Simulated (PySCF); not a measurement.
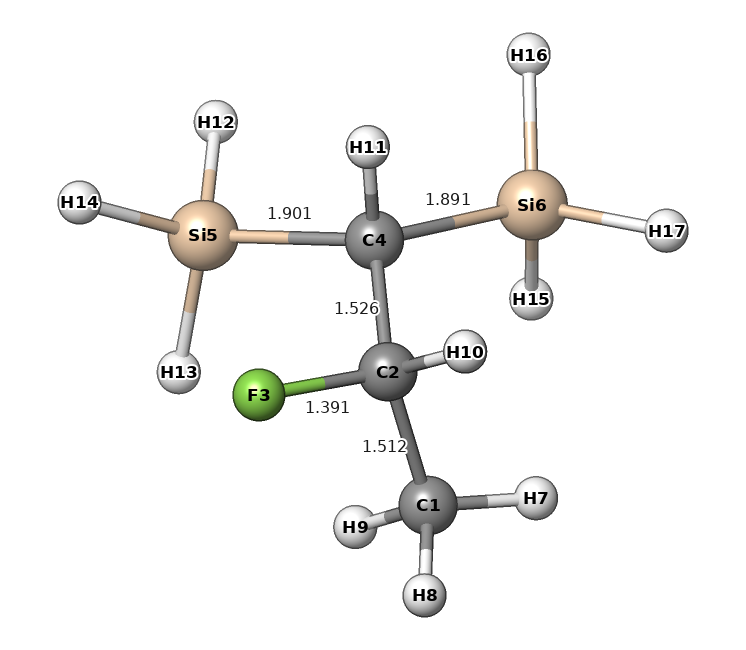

Bond lengths are marked in Å; every bond is drawn as one stick. Computed geometry: PBE0-D3(BJ)/def2-SVP optimisation. No frequency run is at hand to confirm it as a minimum.

**Assign a bond order to each marked bond.**

C1–C2 single; C2–F3 single; C2–C4 single; C4–Si5 single; C4–Si6 single.

**Give the structure as SMILES.**

C[C@H](F)C([SiH3])[SiH3]

The PBE0-D3(BJ)/def2-SVP geometry optimisation behind this (17 atoms in its input) took 1.9 min of wall time on one thread (processor not recorded).
